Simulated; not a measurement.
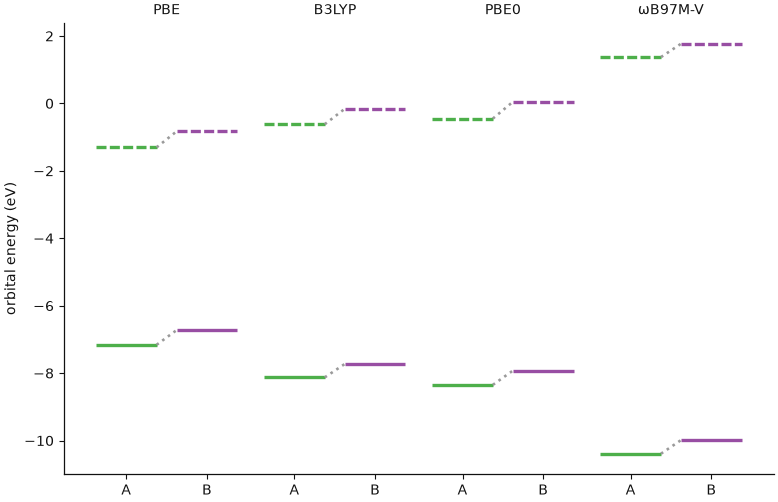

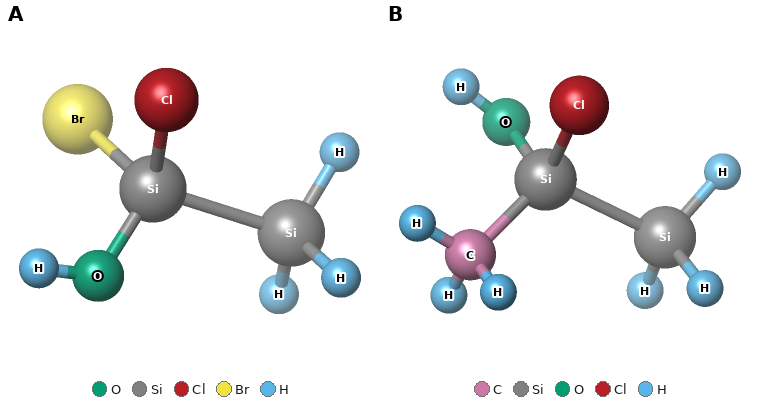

One change: A, Si₂H₄OBrCl (SMILES O[Si@]([SiH3])(Cl)Br), becomes B, CH₇ClOSi₂ (SMILES C[Si@](O)([SiH3])Cl). Br on Si is replaced by CH₃. HOMO (solid) and LUMO (dashed) computed in def2-TZVPP at PBE0-D4/def2-TZVP geometries, both minima by their frequencies, gas phase. Empty levels above zero depend strongly on the basis.

### What does the change do to HOMO and LUMO?

PBE: the HOMO rises by 0.44 eV, the LUMO rises by 0.48 eV, and the separation goes from 5.86 to 5.90 eV. B3LYP: the HOMO rises by 0.40 eV, the LUMO rises by 0.46 eV, and the separation goes from 7.51 to 7.57 eV. PBE0: the HOMO rises by 0.43 eV, the LUMO rises by 0.50 eV, and the separation goes from 7.90 to 7.97 eV. ωB97M-V: the HOMO rises by 0.41 eV, the LUMO rises by 0.40 eV, and the separation goes from 11.76 to 11.76 eV.

### Do the functionals agree on the effect?

They agree on the direction for both levels; the HOMO shift lies between 0.40 and 0.44 eV and the LUMO shift between 0.40 and 0.50 eV, while the separations themselves differ by up to 5.9 eV between functionals.
